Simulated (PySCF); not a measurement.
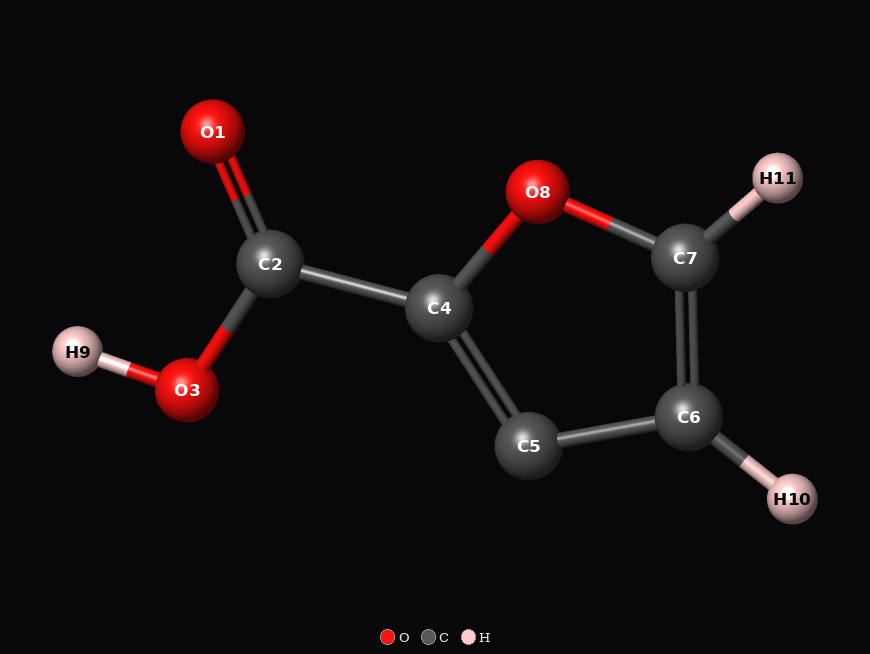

Charge 0, doublet. The geometry was computed by an optimisation with PBE0-D3(BJ)/def2-SVP. No frequency run is at hand to confirm it as a minimum. Properties computed with UKS B3LYP, IGLO-III on C O, pcH-1 on H, non-relativistic (PySCF 2.14.0).

Give the isotropic hyperfine couplings (Fermi-contact term alone) of O1, C2, O3, C4, C5, C6, C7, O8, H9, H10, H11.

```tsv
atom	isotope	a_iso (MHz)
O1	17O	0.7
C2	13C	2.0
O3	17O	−2.6
C4	13C	70.2
C5	13C	521.3
C6	13C	34.4
C7	13C	58.5
O8	17O	−8.7
H9	1H	0.9
H10	1H	19.5
H11	1H	10.8
```

Time and hardware: the PySCF run behind this (11 atoms in its input) needed 99 s (wall time) on one thread (processor not recorded).
